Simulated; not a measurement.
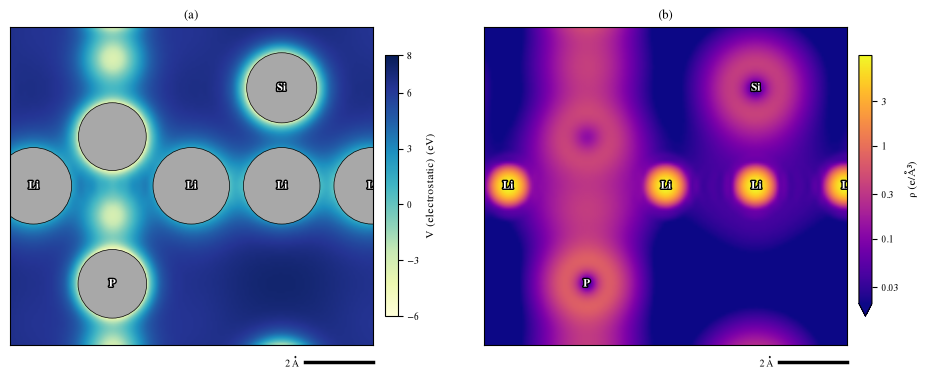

Li$_{3}$Si$_{4}$P. (a) electrostatic potential energy of an electron; (b) valence pseudo-density on the (110) plane of the conventional cell. Grey discs cover the atomic cores in the potential map.

Space group P-6; a structure generated by program, which may or may not match a known phase.

Method: DFT PBE, scalar-relativistic, plane waves, PAW.

The density is the valence pseudo-density of a PAW calculation; it isn't the true density close to the nuclei.

### Read the bonding off the picture.

- The section cuts through Li, Si and P sites.
- Atoms just off the plane (Si, 0.3 Å away) can leave unmarked features too.
- Li–Si (2.88 Å): the density is about 0.15 e/Å³ at the midpoint.
- Between the atoms the lowest density in this plane is 0.005 e/Å³.
- Outside the cores the potential energy rises away from the atoms and is highest about 2.9 Å from the nearest atoms; its zero is arbitrary.

Timing: the PBE cell relaxation behind this (8 atoms in its input) took 6.9 min of wall time on one thread of Arm Neoverse N1, with a peak memory of 0.69 GiB. The host was shared, and the program was a development build.
